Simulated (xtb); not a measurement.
# HfH2BrClO2 (SMILES [OH][Hf]([OH])([Cl])[Br]) at GFN1-xTB

What is the vertical ionisation energy of HfH2BrClO2 at GFN1-xTB? 

The results are computed with xtb 6.7.1.

4 further runs of the same task are left out: 4 set aside as unsound or not needed.

### 1 The structure to begin with

HfH2BrClO2: 7 atoms, total charge 0, spin state singlet. SMILES: `[OH][Hf]([OH])([Cl])[Br]`. The shape comes from GFN2-xTB, which is rough for such elements, and wasn't checked as a minimum. This is one conformer, not always the lowest.

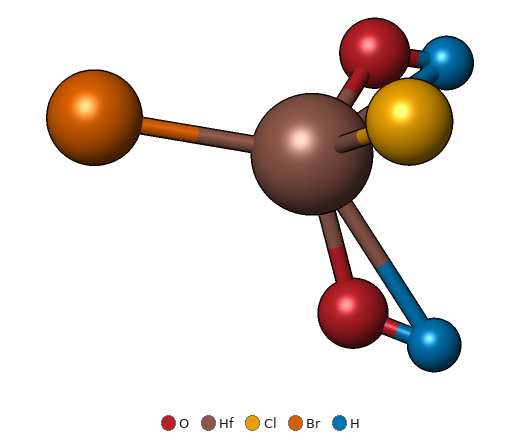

The structure, seen from a chosen angle (oxygen red, hafnium brown, chlorine amber, bromine orange, hydrogen blue).

### 2 Energy and forces at GFN1-xTB

Contents of coord:

```
$coord angs
    -0.9351600     1.2493100    -0.4333900  O
     0.4134200     0.1348600     0.1706000  Hf
     0.3034900    -1.4709900    -0.7426600  O
    -0.1143500    -0.1789400     2.3379200  Cl
     2.6651800     1.0623500    -0.0016800  Br
    -1.8651400     1.1176600    -0.2253100  H
    -0.4674400    -1.9142600    -1.1054800  H
$end
```

Command:

```bash
$ xtb coord --gfn 1 --json --grad | tee xtb.out
```

What it wrote:

```text
* xtb version 6.7.1
   ID    Z sym.   atoms
    1    8 O      1, 3
    2   72 Hf     2
    3   17 Cl     4
    4   35 Br     5
    5    1 H      6, 7

           -------------------------------------------------
          |                Calculation Setup                |
           -------------------------------------------------

          program call               : xtb coord --gfn 1 --json --grad
          coordinate file            : coord
          omp threads                :                     1

           -------------------------------------------------
          |                 G F N 1 - x T B                 |
           -------------------------------------------------

      * Hamiltonian:
        H0-scaling (s, p, d)           1.850000    2.250000    2.000000
        zeta-weighting                 0.000000
      * Dispersion:
        s8                             2.400000
        a1                             0.630000
        a2                             5.000000
        s9                             0.000000
      * Repulsion:
        kExp                           1.500000
        rExp                           1.000000
      * Coulomb:
        alpha                          2.000000
        third order                    atomic
        anisotropic                    false
      * Halogen bond correction:
        rad-scale                      1.300000
        damping                        0.440000

          ...................................................
          :                      SETUP                      :
          :.................................................:
          :  # basis functions                  42          :
          :  # atomic orbitals                  39          :
          :  # shells                           17          :
          :  # electrons                        32          :
          :  # halogen bonds                     4          :
          :  max. iterations                   250          :
          :  Hamiltonian                  GFN1-xTB          :
          :  restarted?                      false          :
          :  GBSA solvation                  false          :
          :  PC potential                    false          :
          :  electronic temp.          300.0000000     K    :
          :  accuracy                    1.0000000          :
          :  -> integral cutoff          0.2500000E+02      :
          :  -> integral neglect         0.1000000E-07      :
          :  -> SCF convergence          0.1000000E-05 Eh   :
          :  -> wf. convergence          0.2000000E-04 e    :
          :  Broyden damping             0.4000000          :
          :  net charge                          0          :
          :  unpaired electrons                  0          :
          ...................................................

 iter      E             dE          RMSdq      gap      omega  full diag
   1    -17.4121854 -0.174122E+02  0.199E+01    0.81       0.0  T
   2     46.8963100  0.643085E+02  0.443E+01    0.03       1.0  T
   3    -19.1107008 -0.660070E+02  0.136E+01    7.76       1.0  T
   4    -19.5839383 -0.473237E+00  0.971E+00    7.15       1.0  T
   5    -19.2272423  0.356696E+00  0.110E+01    1.55       1.0  T
   6    -19.9735068 -0.746264E+00  0.496E+00    4.40       1.0  T
   7    -19.7116865  0.261820E+00  0.575E+00    5.19       1.0  T
   8    -20.0576237 -0.345937E+00  0.137E+00    3.46       1.0  T
   9    -20.0396013  0.180224E-01  0.197E+00    3.89       1.0  T
  10    -20.0434486 -0.384725E-02  0.174E+00    3.98       1.0  T
  11    -20.0669943 -0.235457E-01  0.358E-01    3.67       1.0  T
  12    -20.0669050  0.892251E-04  0.208E-01    3.63       1.0  T
  13    -20.0672674 -0.362386E-03  0.107E-01    3.72       1.0  T
  14    -20.0672215  0.459023E-04  0.100E-01    3.74       1.0  T
  15    -20.0672762 -0.546889E-04  0.666E-02    3.72       1.0  T
  16    -20.0672959 -0.197094E-04  0.494E-02    3.70       1.0  T
  17    -20.0673083 -0.124053E-04  0.281E-02    3.69       1.3  T
  18    -20.0673147 -0.634093E-05  0.325E-03    3.67      11.6  T
  19    -20.0673148 -0.101319E-06  0.334E-03    3.67      11.3  T
  20    -20.0673148 -0.728070E-07  0.270E-04    3.67     140.1  T
  21    -20.0673148 -0.736421E-09  0.596E-05    3.67     633.9  T
  22    -20.0673148 -0.200515E-10  0.240E-05    3.67    1574.5  T

   *** convergence criteria satisfied after 22 iterations ***

         #    Occupation            Energy/Eh            Energy/eV
      -------------------------------------------------------------
         1        2.0000           -0.9301092             -25.3096
       ...           ...                  ...                  ...
        10        2.0000           -0.5058830             -13.7658
        11        2.0000           -0.4941475             -13.4464
        12        2.0000           -0.4862640             -13.2319
        13        2.0000           -0.4839801             -13.1698
        14        2.0000           -0.4532856             -12.3345
        15        2.0000           -0.4406854             -11.9917
        16        2.0000           -0.4403514             -11.9826 (HOMO)
        17                         -0.3053932              -8.3102 (LUMO)
        18                         -0.3031122              -8.2481
        19                         -0.2849961              -7.7551
        20                         -0.2614355              -7.1140
        21                         -0.2384549              -6.4887
       ...                                ...                  ...
        39                          0.6204847              16.8842
      -------------------------------------------------------------
                  HL-Gap            0.1349582 Eh            3.6724 eV
             Fermi-level           -0.3728723 Eh          -10.1464 eV

 SCC (total)                   0 d,  0 h,  0 min,  0.008 sec
 SCC setup                      ...        0 min,  0.000 sec (  0.693%)
 Dispersion                     ...        0 min,  0.000 sec (  0.263%)
 classical contributions        ...        0 min,  0.000 sec (  0.229%)
 integral evaluation            ...        0 min,  0.002 sec ( 20.226%)
 iterations                     ...        0 min,  0.004 sec ( 45.467%)
 molecular gradient             ...        0 min,  0.003 sec ( 32.162%)
 printout                       ...        0 min,  0.000 sec (  0.882%)

         :::::::::::::::::::::::::::::::::::::::::::::::::::::
         ::                     SUMMARY                     ::
         :::::::::::::::::::::::::::::::::::::::::::::::::::::
         :: total energy             -19.964608088911 Eh    ::
         :: gradient norm              0.044542371158 Eh/a0 ::
         :: HOMO-LUMO gap              3.672400643143 eV    ::
         ::.................................................::
         :: SCC energy               -20.067314829044 Eh    ::
         :: -> electrostatic           0.202748998589 Eh    ::
         :: repulsion energy           0.105380172312 Eh    ::
         :: dispersion energy         -0.002673432066 Eh    ::
         :: halogen bond corr.        -0.000000000114 Eh    ::
         :: add. restraining           0.000000000000 Eh    ::
         :: total charge              -0.000000000000 e     ::
         :::::::::::::::::::::::::::::::::::::::::::::::::::::

           -------------------------------------------------
          |                Property Printout                |
           -------------------------------------------------

    * Orbital Energies and Occupations

         #    Occupation            Energy/Eh            Energy/eV
      -------------------------------------------------------------
         1        2.0000           -0.9301092             -25.3096
       ...           ...                  ...                  ...
         4        2.0000           -0.7174508             -19.5228
         5        2.0000           -0.5971907             -16.2504
         6        2.0000           -0.5858558             -15.9419
         7        2.0000           -0.5288528             -14.3908
         8        2.0000           -0.5164509             -14.0533
         9        2.0000           -0.5095910             -13.8667
        10        2.0000           -0.5058830             -13.7658
        11        2.0000           -0.4941475             -13.4464
        12        2.0000           -0.4862640             -13.2319
        13        2.0000           -0.4839801             -13.1698
        14        2.0000           -0.4532856             -12.3345
        15        2.0000           -0.4406854             -11.9917
        16        2.0000           -0.4403514             -11.9826 (HOMO)
        17                         -0.3053932              -8.3102 (LUMO)
        18                         -0.3031122              -8.2481
        19                         -0.2849961              -7.7551
        20                         -0.2614355              -7.1140
        21                         -0.2384549              -6.4887
        22                         -0.1390013              -3.7824
        23                         -0.1123935              -3.0584
        24                         -0.0838209              -2.2809
        25                         -0.0833826              -2.2690
        26                         -0.0822187              -2.2373
        27                         -0.0709263              -1.9300
       ...                                ...                  ...
        39                          0.6204847              16.8842
      -------------------------------------------------------------
                  HL-Gap            0.1349582 Eh            3.6724 eV
             Fermi-level           -0.3728723 Eh          -10.1464 eV

  Mulliken/CM5 charges         n(s)   n(p)   n(d)
     1O    -0.71294 -1.11292   1.634  5.079  0.000
     2Hf    1.26657  1.92151   0.619  1.222  0.893
     3O    -0.71248 -1.11295   1.632  5.081  0.000
     4Cl   -0.40009 -0.51527   1.837  5.568 -0.005
     5Br   -0.17900 -0.25553   1.802  5.390 -0.013
     6H     0.36743  0.53584   0.633  0.000  0.000
     7H     0.37050  0.53932   0.630  0.000  0.000

Wiberg/Mayer (AO) data.
largest (>0.10) Wiberg bond orders for each atom

 ---------------------------------------------------------------------------
     #   Z sym  total        # sym  WBO       # sym  WBO       # sym  WBO
 ---------------------------------------------------------------------------
     1   8 O    1.954 --     2 Hf   1.052     6 H    0.817
     2  72 Hf   4.413 --     5 Br   1.251     3 O    1.057     1 O    1.052
                             4 Cl   0.971
     3   8 O    1.956 --     2 Hf   1.057     7 H    0.815
     4  17 Cl   1.063 --     2 Hf   0.971
     5  35 Br   1.358 --     2 Hf   1.251
     6   1 H    0.866 --     1 O    0.817
     7   1 H    0.863 --     3 O    0.815
 ---------------------------------------------------------------------------

Topologies differ in total number of bonds
Writing topology from bond orders to xtbtopo.mol

 dipole moment from electron density (au)
     X       Y       Z
  -1.6297  -0.5634  -0.8558  total (Debye):    4.893

           -------------------------------------------------
          | TOTAL ENERGY              -19.964608088911 Eh   |
          | GRADIENT NORM               0.044542371158 Eh/α |
          | HOMO-LUMO GAP               3.672400643143 eV   |
           -------------------------------------------------

------------------------------------------------------------------------
------------------------------------------------------------------------
 total:
 * wall-time:     0 d,  0 h,  0 min,  0.013 sec
 *  cpu-time:     0 d,  0 h,  0 min,  0.013 sec
 * ratio c/w:     1.000 speedup
 SCF:
 * wall-time:     0 d,  0 h,  0 min,  0.008 sec
 *  cpu-time:     0 d,  0 h,  0 min,  0.008 sec
 * ratio c/w:     1.000 speedup
```

Standard error:

```text
normal termination of xtb
```

It took 0.034 s on 1 thread of Intel Xeon 6975P-C (Granite Rapids), shared host.

[end of part 1 of 2]
